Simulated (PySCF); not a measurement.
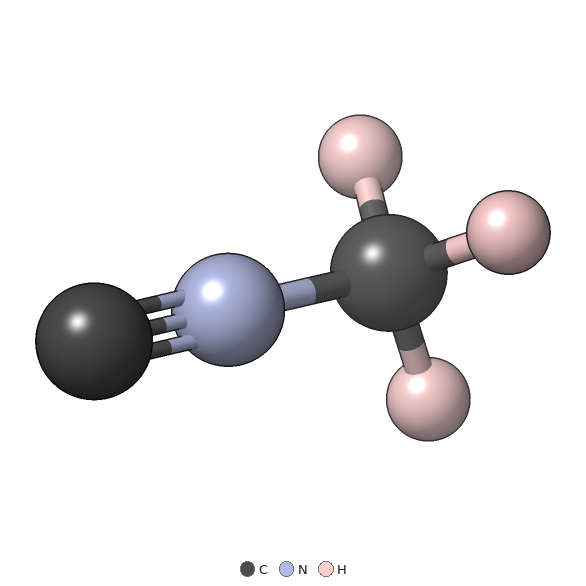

Computed geometry: PBE0-D3(BJ)/def2-SVP optimisation. No frequency run is at hand to confirm it as a minimum. Level of theory: PBE/def2-SVPD, gas phase (PySCF 2.14.0). Excitations: vertical, linear response.

What does the calculation give?

The species is C₂H₃N (`[C-]#[N+]C`).
- dipole moment: 3.97 D
- HOMO energy (Kohn–Sham orbital): −7.00 eV
- LUMO energy (Kohn–Sham orbital): −0.45 eV
- HOMO–LUMO gap: 6.55 eV
- mean static polarisability: 31.2 bohr³
- lowest vertical singlet excitation: 6.81 eV
- its oscillator strength: 0.006
- brightest of the 10 lowest singlets: 7.67 eV
- its oscillator strength: 0.05

Timing: the TDDFT PBE/def2-SVPD run behind this (6 atoms in its input) took 4.4 s of wall time on one thread (processor not recorded).
